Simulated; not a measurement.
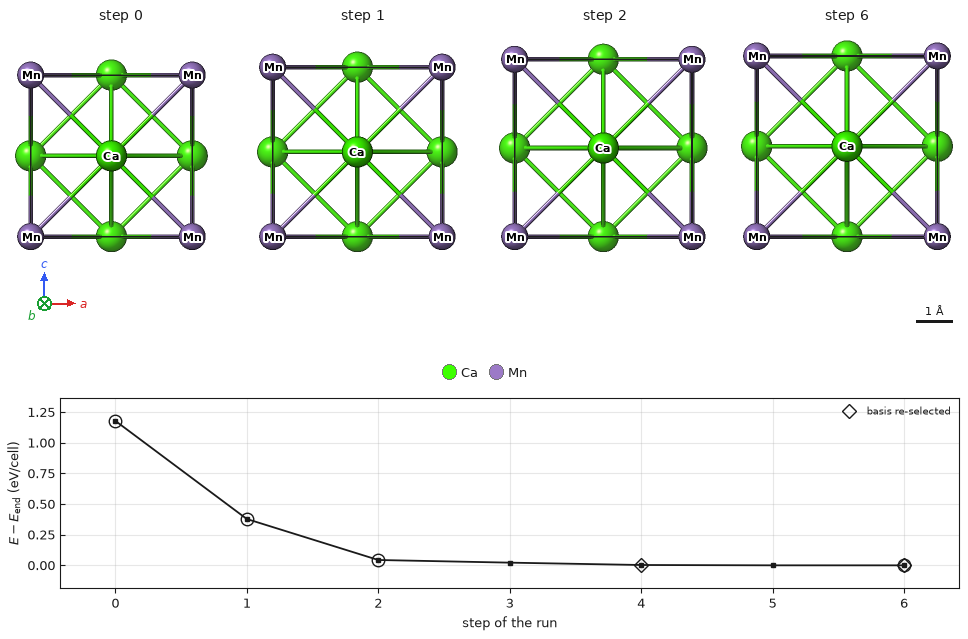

Frames of a relaxation of a crystal of Ca$_{3}$Mn (built on the Cu3Au (L1_2)_221 type) (coarse preliminary run), marked on the history of the run. Style: ball-and-stick. Shown: the cell of the calculation, along the b axis.

Case: Cu3Au (L1_2) type (Pm-3m, No. 221).

All numbers below come from an electronic-structure code, DFT PBE, scalar-relativistic, plane waves, PAW.

Input file:
```yaml
crystal:
  lattice:
    - [4.5701882993, 0.0, 0.0]
    - [0.0, 4.5701882993, 0.0]
    - [0.0, 0.0, 4.5701882993]
  atoms:
    - { symbol: Ca, position: [0.0, 0.5, 0.5] }
    - { symbol: Ca, position: [0.5, 0.0, 0.5] }
    - { symbol: Ca, position: [0.5, 0.5, 0.0] }
    - { symbol: Mn, position: [0.0, 0.0, 0.0], spin: 4.31 }
basis:
  ecutwfc: 420
kpoints:
  mp_grid: { grid: [4, 4, 4] }
hamiltonian:
  xc: pbe
scf:
  occupations: { method: gaussian, width: 0.1 }
  lower_state_search: "off"
output:
  forces: true
  stress: true
  eigenvalues: true
  populations: true
magnetization:
  spin_polarized: true
relax:
  adjacent_minimum: "off"
  f_tol: 0.04
  max_steps: 70
  cell: { stress_tol: 0.4 }
```

Command:
```bash
dft run input.yaml --threads 1 --pin off --max-ram 2560MiB --backend cpu --events-out ev --progress --plain --runs-dir out
```

Q: What happens along the run?

A: Over 4 accepted moves (6 points after the start) the energy falls by 1.179 eV per cell of the calculation. All forces vanish by symmetry, so only the cell relaxes. The pressure goes from 12.36 to 0.07 GPa. The SCF was repeated twice at an unchanged geometry on a basis and grid sized afresh for the cell, which shifted the energy by 19.2 meV per cell of the calculation at most. No atom moves by more than 0.005 Å relative to the cell. The drawn cell changes as follows: a = b = c 4.570 → 5.111 Å (+11.8 %); the volume changes by +39.8 %. Near-neighbour distances that change, for instance: Ca1–Ca2 3.232 → 3.614 Å, Ca1–Mn4 3.232 → 3.614 Å. The space group stays Pm-3m (No. 221). The run took 35 s on 1 thread of Arm Neoverse V1, on a shared host, peak memory 0.4 GiB. Energy changes below include the shifts from bases selected anew. From step 0 to 1: volume +15.3 %, energy −0.801 eV per cell of the calculation. From step 1 to 2: volume +14.6 %, energy −0.334 eV per cell of the calculation. From step 2 to 6: volume +5.8 %, energy −43.7 meV per cell of the calculation.
